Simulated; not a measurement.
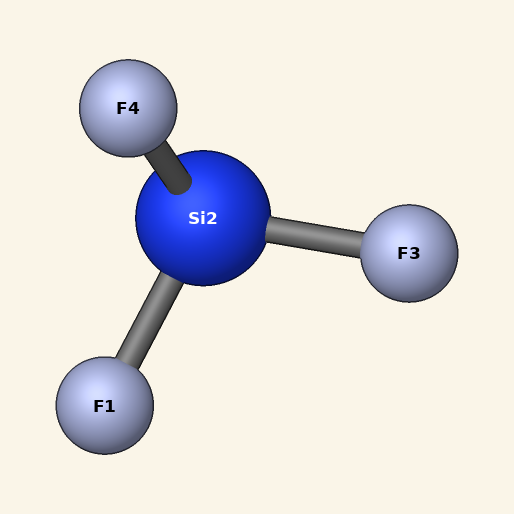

The questions are on Mulliken charges. State: neutral, doublet. The computed structure is the end point of a PBE0-D4/def2-TZVP optimisation. No frequency run is at hand to confirm it as a minimum. Properties computed with UKS PBE0-D4/def2-TZVP.

List the Mulliken charges.

```csv
atom,value (e)
F1,−0.26
Si2,0.78
F3,−0.26
F4,−0.26
```

Mulliken values depend strongly on the basis set and can even reverse the polarity of a bond.

Time and hardware: the PBE0-D4/def2-TZVP relaxation behind this (4 atoms in its input) took 12 s of wall time on 2 threads of Arm Neoverse V1. The host was shared, and the program was a development build.
